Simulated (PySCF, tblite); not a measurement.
# C3H17ClGe3OSi3, a complex of two parts: infrared bands, NMR shifts, interaction energy and electronic excitations

What infrared bands, NMR shifts, interaction energy and electronic excitations should one expect for `C=[CH][GeH2][SiH]1[SiH2][O][GeH2]1` with `ClC[SiH2][GeH3]`?

Programs: tblite 0.8.0 and PySCF 2.14.0. All values are calculated, for the isolated system unless a continuum is named. Atoms count from 0, parts from 1.

## 1. Starting point

28 atoms, charge 0, multiplicity 1; geometry: rigid parts in contact. Parts: 1 = atoms 0–16, `C=[CH][GeH2][SiH]1[SiH2][O][GeH2]1`, charge 0; 2 = atoms 17–27, `ClC[SiH2][GeH3]`, charge 0.

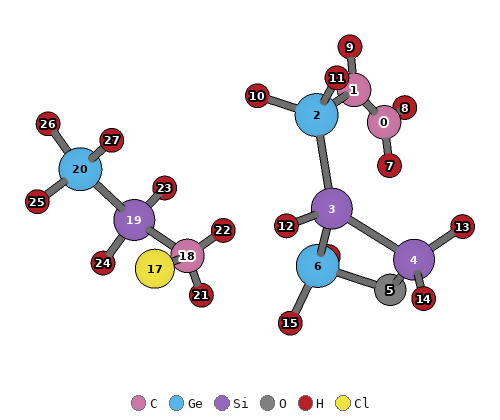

The starting geometry (carbon pink, germanium blue, silicon purple, oxygen grey, hydrogen red, chlorine yellow), atoms numbered.

## 2. Bringing the parts together with GFN2-xTB

Job settings and geometry (Å):

```
{"job": {"kind": "dock", "xc": "GFN2-xTB", "basis": "xTB"}, "charge": 0, "multiplicity": 1, "parts": [{"atoms": "0-16", "charge": 0, "multiplicity": 1}, {"atoms": "17-27", "charge": 0, "multiplicity": 1}]}
C      1.651859    -1.538139    -0.613092
C      2.154506    -0.446125    -1.164982
Ge     1.322339     1.318341    -1.040551
Si    -0.646446     1.352420     0.255072
Si    -1.098550     0.218963     2.274151
O     -2.036852    -0.809985     1.488040
Ge    -2.143818    -0.454766    -0.390697
H      0.725408    -1.519499    -0.054206
H      2.129610    -2.504036    -0.687568
H      3.085208    -0.519677    -1.715996
H      1.240011     1.855443    -2.455831
H      2.383270     2.234375    -0.460245
H     -1.398102     2.560486    -0.152286
H      0.062418    -0.456002     2.856049
H     -1.852719     0.999983     3.250411
H     -3.681208    -0.396396    -0.500926
H     -1.896934    -1.895385    -0.887342
Cl    -3.590558     1.872716    -3.353468
C     -3.077194     0.167290    -3.457565
Si    -2.768602    -0.215604    -5.309351
Ge    -2.030325     1.811501    -6.199751
H     -3.863523    -0.433956    -3.010760
H     -2.181577     0.072954    -2.848344
H     -1.818994    -1.330587    -5.376198
H     -4.042889    -0.655439    -5.883735
H     -3.111400     2.799499    -6.503975
H     -1.307187     1.670329    -7.509658
H     -1.059592     2.560292    -5.340932
```

Level: GFN2-xTB search for minima from random contacts, gas phase.

Run with:

```
$ OMP_NUM_THREADS=1 python cluster_run.py task.json out
```

One launch serves the whole session: the jobs run in the order shown.

Log:

```text
step      E/eV     max force
  0    -943.48584    0.282
  1    -943.48805    0.152
  2    -943.49095    0.163
  3    -943.49230    0.128
  4    -943.49477    0.135
  5    -943.49663    0.134
  6    -943.49834    0.134
  7    -943.49947    0.083
  8    -943.50041    0.094
  9    -943.50152    0.083
 10    -943.50281    0.106
 11    -943.50423    0.128
 12    -943.50566    0.103
 13    -943.50707    0.087
 14    -943.50855    0.109
 15    -943.51012    0.098
 16    -943.51159    0.108
 17    -943.51297    0.108
 18    -943.51439    0.093
 19    -943.51604    0.106
 20    -943.51796    0.127
 21    -943.51999    0.108
 22    -943.52192    0.110
 23    -943.52382    0.108
 24    -943.52579    0.107
 25    -943.52779    0.105
 26    -943.52974    0.094
 27    -943.53166    0.101
 28    -943.53373    0.105
 29    -943.53626    0.119
 30    -943.53965    0.131
 31    -943.54387    0.122
 32    -943.54843    0.137
 33    -943.55270    0.148
 34    -943.55649    0.139
 35    -943.56001    0.111
 36    -943.56378    0.148
 37    -943.56795    0.150
 38    -943.57209    0.136
 39    -943.57608    0.138
 40    -943.58029    0.169
 41    -943.58463    0.193
 42    -943.58540    0.251
 43    -943.59166    0.145
 44    -943.59534    0.132
 45    -943.60137    0.172
 46    -943.60583    0.207
 47    -943.61107    0.178
 48    -943.61625    0.147
 49    -943.61963    0.135
 50    -943.62258    0.127
 51    -943.62553    0.174
 52    -943.62886    0.165
 53    -943.63221    0.164
 54    -943.63456    0.166
 55    -943.63671    0.107
 56    -943.63877    0.103
 57    -943.64090    0.141
 58    -943.64392    0.199
 59    -943.64733    0.188
 60    -943.65043    0.115
 61    -943.65279    0.095
 62    -943.65470    0.088
 63    -943.65682    0.104
 64    -943.65943    0.125
 65    -943.66221    0.141
 66    -943.66475    0.125
 67    -943.66707    0.114
 68    -943.66953    0.118
 69    -943.67231    0.110
 70    -943.67529    0.112
 71    -943.67824    0.110
 72    -943.68100    0.106
 73    -943.68345    0.116
 74    -943.68554    0.095
 75    -943.68740    0.092
 76    -943.68941    0.088
 77    -943.69205    0.102
 78    -943.69518    0.124
 79    -943.69838    0.121
 80    -943.70104    0.096
 81    -943.70312    0.115
 82    -943.70523    0.124
 83    -943.70797    0.106
 84    -943.71209    0.112
 85    -943.71449    0.080
 86    -943.71595    0.091
 87    -943.71768    0.091
 88    -943.71981    0.114
 89    -943.72225    0.118
 90    -943.72443    0.099
 91    -943.72631    0.083
 92    -943.72801    0.091
 93    -943.72980    0.094
 94    -943.73158    0.082
 95    -943.73315    0.097
 96    -943.73446    0.083
 97    -943.73581    0.087
 98    -943.73744    0.106
 99    -943.73938    0.099
100    -943.74117    0.068
101    -943.74243    0.073
102    -943.74333    0.071
103    -943.74417    0.067
104    -943.74502    0.065
105    -943.74585    0.072
106    -943.74662    0.067
107    -943.74731    0.056
108    -943.74798    0.050
109    -943.74862    0.056
110    -943.74915    0.052
111    -943.74957    0.044
112    -943.74995    0.052
113    -943.75035    0.054
114    -943.75074    0.052
115    -943.75102    0.035
116    -943.75117    0.020
117    -943.75129    0.029
118    -943.75143    0.035
119    -943.75162    0.045
120    -943.75184    0.038
121    -943.75205    0.029
122    -943.75224    0.038
123    -943.75245    0.037
124    -943.75268    0.044
125    -943.75288    0.034
126    -943.75303    0.019
127    -943.75314    0.022
128    -943.75330    0.035
129    -943.75352    0.046
130    -943.75380    0.042
131    -943.75406    0.033
132    -943.75428    0.024
133    -943.75450    0.030
134    -943.75478    0.042
135    -943.75513    0.046
136    -943.75552    0.046
137    -943.75595    0.043
138    -943.75645    0.053
139    -943.75701    0.054
140    -943.75756    0.053
141    -943.75805    0.052
142    -943.75851    0.044
143    -943.75895    0.050
144    -943.75939    0.042
145    -943.75978    0.035
146    -943.76017    0.040
147    -943.76063    0.054
148    -943.76112    0.050
149    -943.76150    0.036
150    -943.76179    0.031
151    -943.76211    0.044
152    -943.76255    0.063
153    -943.76307    0.057
154    -943.76359    0.044
155    -943.76398    0.033
156    -943.76427    0.047
157    -943.76470    0.057
158    -943.76518    0.049
159    -943.76562    0.048
160    -943.76605    0.041
161    -943.76652    0.049
162    -943.76704    0.054
163    -943.76752    0.045
164    -943.76794    0.052
165    -943.76838    0.044
166    -943.76896    0.057
167    -943.76985    0.061
168    -943.77054    0.062
169    -943.77134    0.059
170    -943.77222    0.059
171    -943.77339    0.066
172    -943.77467    0.064
173    -943.77584    0.067
174    -943.77681    0.064
175    -943.77771    0.062
176    -943.77849    0.076
177    -943.77943    0.080
178    -943.78034    0.055
179    -943.78145    0.047
180    -943.78186    0.049
181    -943.78298    0.069
182    -943.78379    0.065
183    -943.78474    0.049
184    -943.78560    0.054
185    -943.78640    0.064
186    -943.78727    0.084
187    -943.78835    0.073
188    -943.78964    0.083
189    -943.79075    0.076
190    -943.79178    0.064
191    -943.79281    0.062
192    -943.79399    0.088
193    -943.79518    0.103
194    -943.79643    0.074
195    -943.79719    0.065
196    -943.79789    0.070
197    -943.79881    0.092
198    -943.79975    0.092
199    -943.80074    0.072
200    -943.80171    0.100
201    -943.80171    0.100
202    -943.81067    0.123
203    -943.81363    0.072
204    -943.81804    0.096
205    -943.82216    0.122
206    -943.82697    0.149
207    -943.83270    0.145
208    -943.83712    0.124
209    -943.84260    0.112
210    -943.84750    0.108
211    -943.85136    0.112
212    -943.85594    0.143
213    -943.85939    0.195
214    -943.86368    0.168
215    -943.86428    0.137
216    -943.86944    0.114
217    -943.86898    0.146
218    -943.87263    0.068
219    -943.87025    0.119
220    -943.87220    0.180
221    -943.86894    0.406
222    -943.87302    0.106
223    -943.86824    0.188
224    -943.87434    0.030
225    -943.87361    0.086
226    -943.87464    0.036
227    -943.87442    0.109
228    -943.87484    0.025
229    -943.87487    0.025
230    -943.87504    0.025
231    -943.87517    0.030
232    -943.87527    0.030
233    -943.87532    0.025
234    -943.87537    0.009

distinct minima (kcal/mol above the one taken): 0.00 1.28 3.13 5.75
binding energy -12.414 kcal/mol
```

It took 55 s on 1 thread of Intel Xeon 6975P-C, shared host.

The steps of the relaxation:

```tsv
step	energy from step 0 (eV)	largest force (eV/Å)
0	0.0000	0.2820
9	-0.0157	0.0830
18	-0.0285	0.0926
27	-0.0458	0.1012
36	-0.0779	0.1480
45	-0.1155	0.1726
54	-0.1487	0.1657
63	-0.1710	0.1043
72	-0.1952	0.1060
81	-0.2173	0.1150
90	-0.2386	0.0986
99	-0.2535	0.0998
108	-0.2621	0.0501
117	-0.2654	0.0289
126	-0.2672	0.0193
135	-0.2693	0.0467
144	-0.2736	0.0422
153	-0.2772	0.0570
162	-0.2812	0.0539
171	-0.2875	0.0663
180	-0.2960	0.0484
189	-0.3049	0.0755
198	-0.3139	0.0912
207	-0.3469	0.1448
216	-0.3836	0.1140
225	-0.3878	0.0862
234	-0.3895	0.0088
```

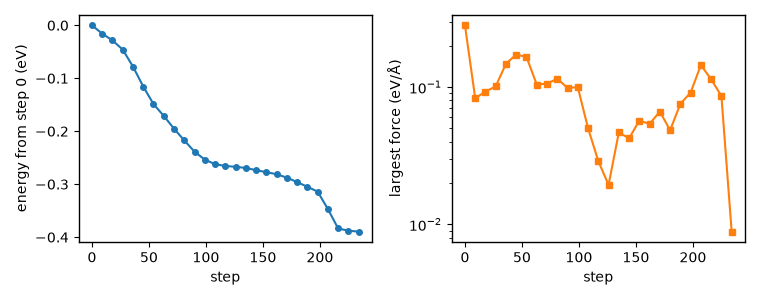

Energy and force, step by step.

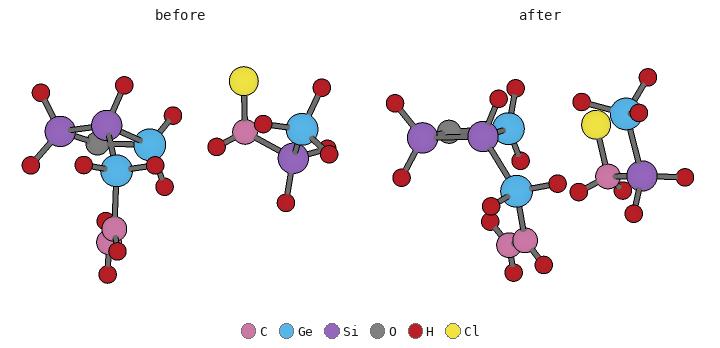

The geometry before (left) and after (right).

Close pairs (by a distance rule), those that changed most:

```tsv
bond	before (Å)	after (Å)	change (Å)
O5–Ge6	1.915	1.961	+0.045
Si4–O5	1.599	1.588	-0.011
Ge2–H10	1.516	1.523	+0.007
Cl17–C18	1.784	1.777	-0.007
C1–Ge2	1.955	1.960	+0.005
Ge6–H15	1.542	1.538	-0.005
Ge6–H16	1.544	1.547	+0.003
Ge2–H11	1.517	1.520	+0.003
```

Contacts between the parts in the structure taken on (a selection, picked against the atoms' radii; other short pairs can be missing):

```tsv
atoms	distance (Å)	kind (by distance and angle)	angle (°)
Ge6···Cl17	2.85	tetrel bond	173
```

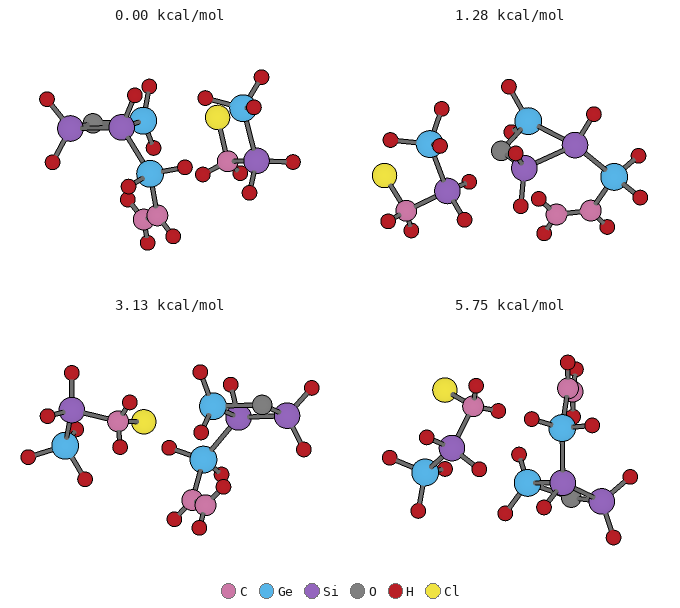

The minima found from 4 starts, with xTB energies counted from the lowest.

## 3. Infrared spectrum: GFN2-xTB

Job settings and geometry (Å):

```
{"job": {"kind": "ir", "xc": "GFN2-xTB", "basis": "xTB"}, "charge": 0, "multiplicity": 1, "parts": [{"atoms": "0-16", "charge": 0, "multiplicity": 1}, {"atoms": "17-27", "charge": 0, "multiplicity": 1}]}
C      0.575127    -1.968212    -1.250918
C      1.068634    -1.142216    -2.159165
Ge     0.975559     0.810210    -2.017493
Si    -0.369917     1.598218    -0.247236
Si    -0.379440     0.939425     2.015650
O     -1.757623     0.181640     1.798281
Ge    -2.409376     0.288796    -0.047606
H      0.067092    -1.605464    -0.367341
H      0.646967    -3.043092    -1.335362
H      1.567567    -1.560833    -3.026221
H      0.723302     1.307422    -3.435079
H      2.418449     1.251295    -1.835126
H     -0.878896     2.908663    -0.709468
H      0.710601     0.022290     2.354283
H     -0.494213     2.058768     2.945721
H     -3.816444     0.796703     0.309180
H     -2.675542    -1.227955    -0.196695
Cl    -3.607479     0.202695    -2.637213
C     -2.469831    -0.859043    -3.495547
Si    -1.898908     0.029898    -5.096120
Ge    -2.173580     2.300489    -4.638649
H     -2.981665    -1.797912    -3.684514
H     -1.646003    -1.053053    -2.811068
H     -0.536729    -0.420073    -5.398452
H     -2.774904    -0.427479    -6.180897
H     -3.580431     2.786592    -4.803858
H     -1.396346     3.192382    -5.567770
H     -1.765001     2.761058    -3.274680
```

With the program's defaults for keys left out, this is: GFN2-xTB harmonic vibrations, gas phase.

Log:

```text
mode    cm-1     km/mol
  1      18.2      0.13
  2      25.8      0.34
  3      38.1      0.58
  4      42.4      1.31
  5      47.9      0.46
  6      53.4      1.02
  7      58.5      0.02
  8      77.1      0.91
  9      83.4      2.99
 10      89.4      5.32
 11      93.4      0.69
 12     101.1      2.81
 13     122.3      5.53
 14     140.0      5.71
 15     162.4      1.05
 16     213.3     15.73
 17     229.0      9.04
 18     231.3     12.81
 19     260.9     11.39
 20     280.6     23.36
 21     297.0     15.54
 22     314.9      2.07
 23     353.8     49.15
 24     359.4     43.43
 25     375.0     16.89
 26     418.3     15.30
 27     423.2     60.86
 28     430.4      7.50
 29     440.8     38.36
 30     455.7      0.88
 31     515.3    321.08
 32     542.6     14.46
 33     544.5      8.75
 34     579.9     32.04
 35     603.9    430.61
 36     622.4     77.22
 37     637.5    125.46
 38     658.4     56.13
 39     661.9    123.18
 40     672.8     18.58
 41     685.3    319.96
 42     709.5    495.60
 43     723.4    117.53
 44     750.4     85.06
 45     764.8    321.37
 46     786.4    141.74
 47     829.3     58.17
 48     847.2    579.35
 49     883.0     51.32
 50     885.6    270.83
 51     896.2    140.19
 52     918.4     18.56
 53     988.7     15.74
 54    1008.2    270.72
 55    1018.6     54.30
 56    1092.1      3.51
 57    1188.6      1.32
 58    1239.8      8.09
 59    1409.3      2.83
 60    1431.7      2.31
 61    1631.1    533.23
 62    1654.6      2.88
 63    1754.7    558.84
 64    1796.0    453.61
 65    1874.0    778.07
 66    1940.3    164.25
 67    2016.8    503.37
 68    2040.1    480.24
 69    2082.7    267.72
 70    2213.8    352.69
 71    2219.8    370.07
 72    2228.1    223.12
 73    2253.9    356.56
 74    2974.2      0.95
 75    3002.7     31.19
 76    3013.6      2.80
 77    3043.9     27.65
 78    3069.0     62.37
```

It took 7.2 s on 1 thread of Intel Xeon 6975P-C, shared host; peak memory 0.19 GiB.

The strongest bands and the atoms that carry them:

```tsv
cm⁻¹	km/mol	atoms
710	495.6	H16 27 %, H13 25 %, H14 22 %, H15 10 %
847	579.4	H16 46 %, H15 41 %
1631	533.2	H16 73 %, H15 25 %
1755	558.8	H15 73 %, H16 25 %
1874	778.1	H11 78 %, H10 20 %
2017	503.4	H26 43 %, H25 28 %, H27 27 %
```

Strongest bands of the parts alone (cm⁻¹, km/mol): part 1: 858 (612), 1652 (654), 1754 (723); part 2: 2026 (527), 2050 (370), 2228 (396). Tight-binding stretches of bonds to Ge, As and heavier atoms can be hundreds of cm⁻¹ off.

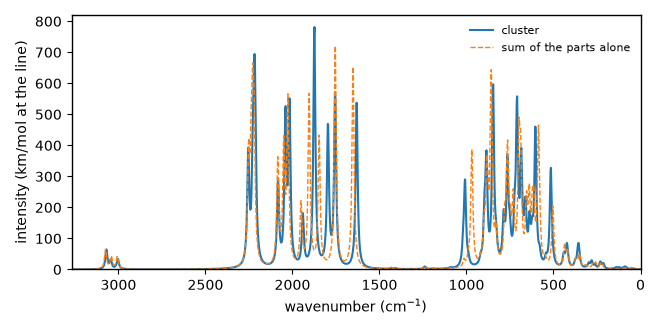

Infrared spectrum, unscaled, lines 14 cm⁻¹ wide, with the parts alone dashed.

On forming the cluster at 298.15 K and 1 atm (harmonic, kcal/mol): zero-point energy +0.74, all enthalpy terms beyond the electronic energy +1.28, −TΔS +13.10.

(Part 1 of 4 ends here.)
